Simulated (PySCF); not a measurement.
# CH₅B₂FOS: NMR shifts and electronic excitations at several levels of theory, part 2 of 2

PySCF 2.14.0. Atoms count from 0. The steps go on from the part before.

### Step 8. Shielding tensors: PBE0/cc-pVTZ

The job: settings as JSON, then the geometry in Å.

```
{"job": {"kind": "nmr", "xc": "PBE0", "basis": "cc-pVTZ", "pop": true}, "charge": 0, "multiplicity": 1}
B      2.916890     0.020510     0.384196
O      1.595283     0.202902     0.321952
B      0.269074     0.353061     0.276593
S     -0.774672    -1.102293     0.028331
C     -2.412518    -0.329876     0.143782
F     -2.746028    -0.024521     1.423824
H      3.557069     0.073683    -0.641319
H      3.423146    -0.189727     1.462824
H     -0.229608     1.447578     0.383506
H     -3.128296    -1.063579    -0.258703
H     -2.432209     0.586868    -0.464845
```

Level: GIAO PBE0/cc-pVTZ NMR shielding, non-relativistic, gas phase.

Output:

```text
coarse grid: 10160 points
cycle   1  E = -663.7358958967  dE =  6.112e-01  |g| = 7.299e-01  |ddm| = 6.404e+00
cycle   2  E = -663.5586041786  dE =  1.773e-01  |g| = 1.244e+00  |ddm| = 2.021e+00
cycle   3  E = -663.8247015080  dE = -2.661e-01  |g| = 9.808e-02  |ddm| = 1.250e+00
cycle   4  E = -663.8261505019  dE = -1.449e-03  |g| = 6.009e-02  |ddm| = 1.771e-01
cycle   5  E = -663.8267477872  dE = -5.973e-04  |g| = 9.061e-03  |ddm| = 7.086e-02
cycle   6  E = -663.8267619831  dE = -1.420e-05  |g| = 3.169e-03  |ddm| = 1.536e-02
cycle   7  E = -663.8267640256  dE = -2.043e-06  |g| = 6.437e-04  |ddm| = 4.809e-03
final grid: 95048 points
cycle   8  E = -663.8319662793  dE = -8.353e-05  |g| = 9.279e-03  |ddm| = 8.899e-02
cycle   9  E = -663.8319527833  dE =  1.350e-05  |g| = 1.264e-02  |ddm| = 2.784e-02
cycle  10  E = -663.8319825542  dE = -2.977e-05  |g| = 1.454e-03  |ddm| = 1.550e-02
cycle  11  E = -663.8319829752  dE = -4.211e-07  |g| = 4.329e-04  |ddm| = 2.266e-03
cycle  12  E = -663.8319830154  dE = -4.021e-08  |g| = 1.114e-04  |ddm| = 6.546e-04
cycle  13  E = -663.8319830183  dE = -2.861e-09  |g| = 2.981e-05  |ddm| = 1.699e-04
cycle  14  E = -663.8319830185  dE = -2.017e-10  |g| = 8.470e-06  |ddm| = 4.849e-05
converged SCF energy = -663.8319830185

GIAO shielding tensors (ppm)
atom      isotropic    diamagn.    paramagn.     s11        s22        s33       span
  0 B       60.080     198.389    -138.309     12.022     60.070    108.147     96.126
  1 O       32.262     375.903    -343.641   -107.061     65.300    138.546    245.607
  2 B       60.785     200.295    -139.510     16.083     69.007     97.264     81.181
  3 S      458.693    1058.981    -600.288    329.448    483.252    563.379    233.931
  4 C      100.860     236.627    -135.767     55.537     91.996    155.047     99.510
  5 F      380.365     468.593     -88.228    331.765    344.655    464.674    132.908
  6 H       25.790      29.556      -3.766     25.162     25.599     26.608      1.446
  7 H       25.786      29.192      -3.406     25.131     25.584     26.641      1.510
  8 H       25.061      30.717      -5.656     22.544     23.487     29.151      6.607
  9 H       25.857      27.985      -2.128     20.565     26.728     30.279      9.714
 10 H       25.531      29.547      -4.016     20.011     26.816     29.764      9.753
```

Wall time 52 s (1 thread of Arm Neoverse V1, shared host); peak memory 0.96 GiB.

Key values: δ C4 86.4, B0 42.7, B2 42.0, O1 302.6, H8 6.23, H9 5.60 ppm (means over like atoms).

### Step 9. Nuclear shieldings: PBE0/aug-cc-pVDZ

The job, as its differences from that of step 8:

```diff
@@ -1,2 +1,2 @@
-{"job": {"kind": "nmr", "xc": "PBE0", "basis": "cc-pVTZ", "pop": true}, "charge": 0, "multiplicity": 1}
+{"job": {"kind": "nmr", "xc": "PBE0", "basis": "aug-cc-pVDZ", "pop": true}, "charge": 0, "multiplicity": 1}
 B      2.916890     0.020510     0.384196
```

With the program's defaults for keys left out, this is: GIAO PBE0/aug-cc-pVDZ NMR shielding, non-relativistic, gas phase.

Output:

```text
coarse grid: 10160 points
cycle   1  E = -663.6506339222  dE =  6.421e-01  |g| = 6.667e-01  |ddm| = 7.378e+00
cycle   2  E = -663.4876447480  dE =  1.630e-01  |g| = 1.149e+00  |ddm| = 2.175e+00
cycle   3  E = -663.7322749149  dE = -2.446e-01  |g| = 8.663e-02  |ddm| = 1.262e+00
cycle   4  E = -663.7334825430  dE = -1.208e-03  |g| = 5.069e-02  |ddm| = 2.045e-01
cycle   5  E = -663.7339801210  dE = -4.976e-04  |g| = 8.133e-03  |ddm| = 7.168e-02
cycle   6  E = -663.7339920066  dE = -1.189e-05  |g| = 2.750e-03  |ddm| = 1.831e-02
cycle   7  E = -663.7339938904  dE = -1.884e-06  |g| = 5.361e-04  |ddm| = 5.947e-03
final grid: 95048 points
cycle   8  E = -663.7484484165  dE = -3.164e-05  |g| = 8.104e-03  |ddm| = 9.872e-02
cycle   9  E = -663.7484379999  dE =  1.042e-05  |g| = 1.104e-02  |ddm| = 3.131e-02
cycle  10  E = -663.7484630496  dE = -2.505e-05  |g| = 1.179e-03  |ddm| = 1.588e-02
cycle  11  E = -663.7484633781  dE = -3.284e-07  |g| = 3.414e-04  |ddm| = 2.464e-03
cycle  12  E = -663.7484634045  dE = -2.641e-08  |g| = 7.234e-05  |ddm| = 5.815e-04
cycle  13  E = -663.7484634056  dE = -1.134e-09  |g| = 2.872e-05  |ddm| = 1.521e-04
cycle  14  E = -663.7484634058  dE = -1.826e-10  |g| = 7.596e-06  |ddm| = 5.562e-05
converged SCF energy = -663.7484634058

GIAO shielding tensors (ppm)
atom      isotropic    diamagn.    paramagn.     s11        s22        s33       span
  0 B       68.023     228.415    -160.392     21.963     68.806    113.301     91.339
  1 O       50.425     360.916    -310.491    -87.975     84.224    155.028    243.003
  2 B       68.550     218.249    -149.699     27.020     76.151    102.479     75.459
  3 S      486.114    1053.607    -567.492    360.754    503.821    593.768    233.014
  4 C      111.288     221.895    -110.607     65.623    104.843    163.399     97.776
  5 F      383.245     473.736     -90.492    332.127    350.569    467.038    134.911
  6 H       25.632      28.124      -2.492     25.132     25.464     26.300      1.168
  7 H       25.628      27.439      -1.811     25.106     25.476     26.301      1.195
  8 H       24.960      27.160      -2.200     22.459     23.368     29.052      6.593
  9 H       25.877      34.108      -8.231     20.598     26.806     30.228      9.630
 10 H       25.590      32.133      -6.543     20.054     26.906     29.809      9.755
```

It took 28 s on 1 thread of Arm Neoverse V1, shared host; peak memory 0.84 GiB.

Key values: δ C4 83.8, B0 42.2, B2 41.6, O1 285.5, H8 6.44, H6 5.77 ppm (means over like atoms).

### Step 10. Nuclear shieldings: PBE0/IGLO-III

The job, as its differences from that of step 9:

```diff
@@ -1,2 +1,2 @@
-{"job": {"kind": "nmr", "xc": "PBE0", "basis": "aug-cc-pVDZ", "pop": true}, "charge": 0, "multiplicity": 1}
+{"job": {"kind": "nmr", "xc": "PBE0", "basis": "IGLO-III", "pop": true}, "charge": 0, "multiplicity": 1}
 B      2.916890     0.020510     0.384196
```

Level: GIAO PBE0/IGLO-III NMR shielding, non-relativistic, gas phase.

Output:

```text
coarse grid: 10160 points
cycle   1  E = -663.7388667357  dE =  5.812e-01  |g| = 7.455e-01  |ddm| = 2.277e+00
cycle   2  E = -663.5534470928  dE =  1.854e-01  |g| = 1.267e+00  |ddm| = 8.023e-01
cycle   3  E = -663.8284806488  dE = -2.750e-01  |g| = 1.006e-01  |ddm| = 4.968e-01
cycle   4  E = -663.8298336130  dE = -1.353e-03  |g| = 6.873e-02  |ddm| = 9.527e-02
cycle   5  E = -663.8306157437  dE = -7.821e-04  |g| = 8.597e-03  |ddm| = 3.373e-02
cycle   6  E = -663.8306264064  dE = -1.066e-05  |g| = 4.217e-03  |ddm| = 9.877e-03
cycle   7  E = -663.8306297028  dE = -3.296e-06  |g| = 6.411e-04  |ddm| = 3.489e-03
final grid: 95048 points
cycle   8  E = -663.8407710456  dE = -9.068e-05  |g| = 8.971e-03  |ddm| = 5.969e-02
cycle   9  E = -663.8407620123  dE =  9.033e-06  |g| = 1.107e-02  |ddm| = 1.030e-02
cycle  10  E = -663.8407840018  dE = -2.199e-05  |g| = 1.619e-03  |ddm| = 5.809e-03
cycle  11  E = -663.8407844537  dE = -4.519e-07  |g| = 4.802e-04  |ddm| = 9.693e-04
cycle  12  E = -663.8407845005  dE = -4.687e-08  |g| = 1.379e-04  |ddm| = 3.894e-04
cycle  13  E = -663.8407845046  dE = -4.053e-09  |g| = 3.195e-05  |ddm| = 8.656e-05
cycle  14  E = -663.8407845048  dE = -2.208e-10  |g| = 9.639e-06  |ddm| = 3.051e-05
converged SCF energy = -663.8407845048

GIAO shielding tensors (ppm)
atom      isotropic    diamagn.    paramagn.     s11        s22        s33       span
  0 B       54.463     192.679    -138.216      4.202     55.405    103.781     99.579
  1 O       22.074     396.235    -374.161   -122.526     56.352    132.396    254.922
  2 B       55.416     194.708    -139.291      9.394     64.109     92.746     83.352
  3 S      427.236    1059.543    -632.307    292.610    451.298    537.800    245.190
  4 C       95.654     245.898    -150.244     48.039     86.534    152.388    104.348
  5 F      377.801     461.408     -83.608    324.504    340.898    468.000    143.496
  6 H       25.803      29.248      -3.445     25.210     25.602     26.597      1.386
  7 H       25.799      28.928      -3.129     25.183     25.603     26.612      1.429
  8 H       25.084      30.850      -5.766     22.597     23.510     29.146      6.549
  9 H       25.920      27.301      -1.381     20.652     26.843     30.264      9.612
 10 H       25.552      29.362      -3.810     19.990     26.924     29.743      9.753
```

It took 47 s on 1 thread of Arm Neoverse V1, shared host; peak memory 1.1 GiB.

In short: δ C4 88.1, B0 45.5, B2 44.5, O1 305.1, H8 6.29, H9 5.64 ppm (means over like atoms).

### Step 11. Nuclear shieldings: PBE0/pcSseg-0

The job, as its differences from that of step 10:

```diff
@@ -1,2 +1,2 @@
-{"job": {"kind": "nmr", "xc": "PBE0", "basis": "IGLO-III", "pop": true}, "charge": 0, "multiplicity": 1}
+{"job": {"kind": "nmr", "xc": "PBE0", "basis": "pcSseg-0", "pop": true}, "charge": 0, "multiplicity": 1}
 B      2.916890     0.020510     0.384196
```

Level: GIAO PBE0/pcSseg-0 NMR shielding, non-relativistic, gas phase.

Output:

```text
coarse grid: 10160 points
cycle   1  E = -662.5670865992  dE =  5.720e-01  |g| = 6.400e-01  |ddm| = 3.190e+00
cycle   2  E = -662.4514664826  dE =  1.156e-01  |g| = 1.042e+00  |ddm| = 1.345e+00
cycle   3  E = -662.6463492421  dE = -1.949e-01  |g| = 8.591e-02  |ddm| = 8.153e-01
cycle   4  E = -662.6476473487  dE = -1.298e-03  |g| = 3.976e-02  |ddm| = 1.195e-01
cycle   5  E = -662.6479389486  dE = -2.916e-04  |g| = 4.638e-03  |ddm| = 2.920e-02
cycle   6  E = -662.6479449382  dE = -5.990e-06  |g| = 1.660e-03  |ddm| = 8.400e-03
final grid: 95048 points
cycle   7  E = -662.6388046024  dE = -1.551e-05  |g| = 6.441e-03  |ddm| = 2.300e-02
cycle   8  E = -662.6387999867  dE =  4.616e-06  |g| = 7.702e-03  |ddm| = 1.768e-02
cycle   9  E = -662.6388157889  dE = -1.580e-05  |g| = 4.483e-04  |ddm| = 1.032e-02
cycle  10  E = -662.6388158359  dE = -4.698e-08  |g| = 1.814e-04  |ddm| = 7.527e-04
cycle  11  E = -662.6388158423  dE = -6.377e-09  |g| = 5.451e-05  |ddm| = 2.169e-04
cycle  12  E = -662.6388158429  dE = -6.424e-10  |g| = 1.622e-05  |ddm| = 6.106e-05
converged SCF energy = -662.6388158429

GIAO shielding tensors (ppm)
atom      isotropic    diamagn.    paramagn.     s11        s22        s33       span
  0 B       57.230     192.244    -135.014     -2.466     64.300    109.855    112.321
  1 O       22.795     407.496    -384.702   -134.725     67.479    135.630    270.356
  2 B       57.677     192.516    -134.839      5.420     70.549     97.061     91.640
  3 S      484.473    1056.086    -571.613    364.480    462.698    626.241    261.762
  4 C      101.523     251.332    -149.810     53.247     96.359    154.962    101.715
  5 F      395.263     470.947     -75.684    314.585    366.435    504.768    190.183
  6 H       26.084      28.386      -2.301     25.620     25.861     26.772      1.152
  7 H       26.063      28.117      -2.054     25.650     25.768     26.771      1.121
  8 H       25.635      28.567      -2.932     23.232     24.310     29.362      6.130
  9 H       26.960      29.270      -2.310     21.569     27.355     31.956     10.387
 10 H       26.987      28.595      -1.608     21.607     27.836     31.519      9.911
```

Wall time 5.7 s (1 thread of Arm Neoverse V1, shared host); peak memory 0.52 GiB.

Key values: δ C4 92.0, B0 47.7, B2 47.2, O1 315.1, H8 7.20, H6 6.76 ppm (means over like atoms).

### Step 12. TDDFT and polarisability: HF/def2-SVPD

The job, as its differences from that of step 11:

```diff
@@ -1,2 +1,2 @@
-{"job": {"kind": "nmr", "xc": "PBE0", "basis": "pcSseg-0", "pop": true}, "charge": 0, "multiplicity": 1}
+{"job": {"kind": "uv", "xc": "HF", "basis": "def2-SVPD", "ip": true}, "charge": 0, "multiplicity": 1}
 B      2.916890     0.020510     0.384196
```

Method: TDDFT HF/def2-SVPD, vertical, gas phase, core orbitals frozen in the response.

Output:

```text
final grid: 95048 points
cycle   1  E = -661.6172356339  dE =  8.547e-01  |g| = 7.192e-01  |ddm| = 4.025e+00
cycle   2  E = -661.7217178283  dE = -1.045e-01  |g| = 4.160e-01  |ddm| = 1.414e+00
cycle   3  E = -661.7554960446  dE = -3.378e-02  |g| = 6.991e-02  |ddm| = 5.512e-01
cycle   4  E = -661.7573500447  dE = -1.854e-03  |g| = 1.957e-02  |ddm| = 2.052e-01
cycle   5  E = -661.7574976152  dE = -1.476e-04  |g| = 5.618e-03  |ddm| = 4.527e-02
cycle   6  E = -661.7575165480  dE = -1.893e-05  |g| = 1.843e-03  |ddm| = 2.070e-02
cycle   7  E = -661.7575191857  dE = -2.638e-06  |g| = 6.775e-04  |ddm| = 7.752e-03
cycle   8  E = -661.7575194318  dE = -2.461e-07  |g| = 2.033e-04  |ddm| = 1.859e-03
cycle   9  E = -661.7575194608  dE = -2.908e-08  |g| = 5.148e-05  |ddm| = 7.957e-04
cycle  10  E = -661.7575194629  dE = -2.053e-09  |g| = 1.883e-05  |ddm| = 2.195e-04
cycle  11  E = -661.7575194631  dE = -2.391e-10  |g| = 5.946e-06  |ddm| = 7.595e-05
converged SCF energy = -661.7575194631

Static polarisability (au): isotropic 63.231, principal 52.040 55.813 81.839

Singlet excitations
state   eV       nm        f      main configurations
  1   6.8210    181.8   0.00005   H-2->L+1 0.37, H->L+1 0.13
  2   7.1680    173.0   0.00502   H->L+5 0.16, H->L+11 0.14, H->L+13 0.13
  3   7.4725    165.9   0.12698   H->L+4 0.23, H->L+3 0.15, H->L+6 0.11
  4   7.6096    162.9   0.05403   H-1->L+4 0.23, H-1->L+3 0.17, H-1->L+6 0.08
  5   8.1909    151.4   0.11212   H->L 0.45, H->L+2 0.27
  6   8.8182    140.6   0.02394   H->L+3 0.25, H->L+1 0.16, H->L+5 0.15
  7   9.0131    137.6   0.23076   H-1->L+2 0.14, H-1->L+1 0.12, H-1->L+5 0.10
  8   9.2202    134.5   0.03462   H->L+6 0.31, H->L+4 0.13, H->L+2 0.10
  9   9.2564    133.9   0.01996   H->L+1 0.38, H->L+3 0.09
 10   9.4835    130.7   0.09312   H-1->L 0.56

Triplet excitations (Tamm-Dancoff, eV): 6.0087 6.2832 6.4428 6.9042
Vertical ionisation energy (delta-SCF) = 9.1086 eV
```

It took 16 s on 1 thread of Arm Neoverse V1, shared host; peak memory 0.72 GiB.

Frontier orbitals and where they lie:

```
orbital      eV                      atoms
 HOMO−3  -13.49  S3 32 %, C4 21 %, O1 14 %
 HOMO−2  -12.62  B0 32 %, O1 22 %, H7 18 %
 HOMO−1  -11.89  S3 50 %, B2 19 %, H8 10 %
   HOMO  -10.63   S3 68 %, B2 10 %, C4 8 %
   LUMO    1.85   B0 38 %, B2 36 %, S3 7 %
 LUMO+1    2.13  S3 31 %, B0 28 %, O1 18 %
 LUMO+2    2.37   S3 44 %, B0 18 %, B2 8 %
```

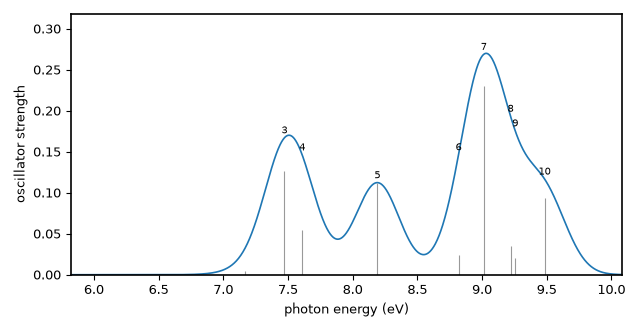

Absorption spectrum from the 10 singlet states computed; above the last one it falls off for lack of states. Lines are broadened to a width of 0.40 eV (Gaussian).

Ground-state properties from the same run:

```
           property  computed
  dipole moment (D)      1.62
polarisability (Å³)      9.37
 HOMO–LUMO gap (eV)     12.48
      −ε(HOMO) (eV)     10.63
```

### Step 13. Side by side: NMR shifts

Shifts (ppm) of some atoms, chosen among heavy atoms and hydrogens apart, means over like atoms, with basis size and wall time:

```
               run    C4    H8    H6    B2     O1  S3      F5  functions   time
       PBE0/6-31G*  82.0  6.28  5.75  42.1  263.8  66  -184.1         98  9.2 s
PBE0/6-311+G(2d,p)  85.5  6.32  5.62  41.2  295.9  84  -203.3        200   32 s
     PBE0/def2-SVP  82.6  6.19  5.58  44.1  287.5  59  -179.8        113   10 s
    PBE0/def2-TZVP  86.9  6.36  5.64  42.6  304.1  84  -201.2        222   39 s
      PBE0/cc-pVDZ  83.4  6.31  5.68  43.9  293.4  54  -184.3        113   13 s
      PBE0/cc-pVTZ  86.4  6.23  5.50  42.0  302.6  66  -197.8        254   52 s
  PBE0/aug-cc-pVDZ  83.8  6.44  5.77  41.6  285.5  72  -189.1        187   28 s
     PBE0/IGLO-III  88.1  6.29  5.57  44.5  305.1  91  -203.2        269   47 s
     PBE0/pcSseg-0  92.0  7.20  6.76  47.2  315.1  31  -216.9         68  5.7 s
```

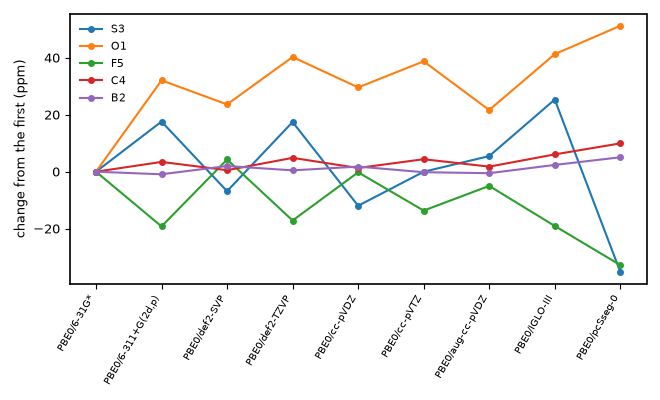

How five of the tabulated atoms move from run to run.

### Step 14. Summary of results

This closing draws on all 2 parts.

```
                                                            quantity                        value
                                                         point group                           C1
                                rotational constants (main isotopes)         8.56, 1.24, 1.14 GHz
                                ¹³C shifts against TMS (PBE0/6-31G*)                     82.0 ppm
¹H shifts against TMS (PBE0/6-31G*, means over atoms taken as alike)         6.28, 5.75, 5.50 ppm
                           ¹¹B shifts against BF3·OEt2 (PBE0/6-31G*)               42.1, 41.9 ppm
                                ¹⁷O shifts against H2O (PBE0/6-31G*)                    263.8 ppm
                                ³³S shifts against CS2 (PBE0/6-31G*)                       66 ppm
                              ¹⁹F shifts against CFCl3 (PBE0/6-31G*)                   -184.1 ppm
                                       lowest singlet (HF/def2-SVPD)  6.82 eV (182 nm), f = 0.000
                            brightest single state of those computed  state 7, 9.01 eV, f = 0.231
                                                      lowest triplet                      6.01 eV
                                   vertical ionisation energy (ΔSCF)                      9.11 eV
                                            range of the shift of S3                 31 to 91 ppm
```

**Reading.** Single values in the summary come from the first run of each kind that ended normally (PBE0/6-31G*; HF/def2-SVPD), which need not be the best level. The optimisation took 8 steps and gained 0.138 eV; among the close pairs (by a distance rule), B0–H7 changed most, from 1.161 to 1.210 Å. The lowest singlet, at 6.82 eV, is HOMO−2→LUMO+1 0.37, HOMO→LUMO+1 0.13 and is dark; of the 10 states computed, the strongest absorption comes from state 7 at 9.01 eV (the last state computed is bright too, and its partners may lie past the list). The lowest triplet lies 0.81 eV below the lowest singlet (triplets in Tamm-Dancoff, singlets in full TDDFT). At HF/def2-SVPD, the highest states lie near or above the ionisation energy, where they hang on the basis. ΔSCF puts the ionisation energy at 9.11 eV, 1.52 eV below −ε(HOMO). In ppm, S3 moves most: its shift spreads over 60 ppm, from 31 (PBE0/pcSseg-0) to 91 (PBE0/IGLO-III).
